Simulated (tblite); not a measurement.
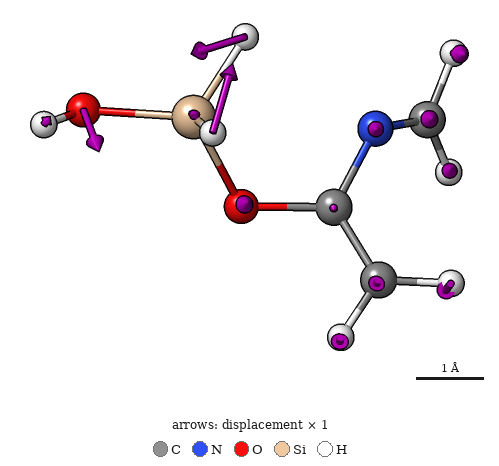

This is a relaxation of C3H7NO2Si. The starting structure is drawn; purple arrows show the displacements, at their true length. The two geometries are superimposed by the best rigid fit.

Style: ball-and-stick. Shown at a tilt.

These are results of GFN2-xTB geometry optimisation, gas phase (tblite), not measurements. 

Q: Describe the change and its energy.

A: Over 133 geometry steps the energy falls by 65.7 kJ/mol. An H atom moves most after the best rigid fit: 1.27 Å. By element the largest moves are H 1.27 Å, O 0.91 Å, C 0.40 Å, N 0.32 Å, Si 0.17 Å. Near-neighbour distances that change, for instance: O–Si 1.747 → 1.628 Å, O–Si 1.705 → 1.620 Å, C–O 1.396 → 1.337 Å, H–O 0.992 → 0.951 Å. Among the angles between lasting bonds that change: O–Si–O 110.0° → 98.0°, C–O–Si 115.1° → 126.7°, Si–O–H 113.8° → 120.4°. Among other motions, groups turn about O–Si by about 70°, C–O by about 45°.

The GFN2-xTB geometry optimisation behind this (14 atoms in its input) took 0.81 s of wall time on one thread of Arm Neoverse V1, with a peak memory of 0.18 GiB. The host was shared, so the time is rough.
